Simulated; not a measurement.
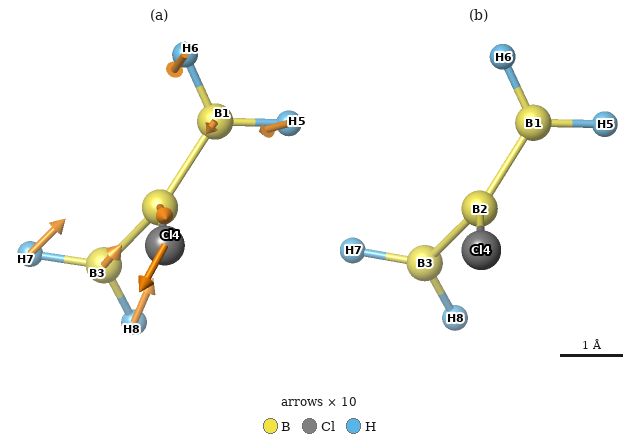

The structure of B$_{3}$H$_{4}$Cl before (left) and after (right) a relaxation, at one scale. The orange arrows give the displacements, 10 times their true length.

Style: ball-and-stick. Shown from a free direction.

Computed with RKS PBE0-D4/def2-TZVP. Settings: force threshold 0.005 eV/Å; at most 200 steps.

> Summarise the run.

Cl4 moves most after the best rigid fit: 0.092 Å. By element the largest moves are Cl 0.092 Å, H 0.086 Å, B 0.079 Å. Some distances before and after: B2–Cl4 1.803 → 1.778 Å, B1–H5 1.219 → 1.198 Å, B1–B2 1.662 → 1.654 Å. Among the angles between lasting bonds that change: B1–B2–Cl4 108.3° → 114.0°, B1–B2–B3 137.6° → 132.0°. The energy falls by 3.03 kJ/mol in 10 geometry steps. The largest force component goes from 0.46 to 0.00033 eV/Å. Cost: 36 s on 2 threads of Arm Neoverse V1, on a shared host.
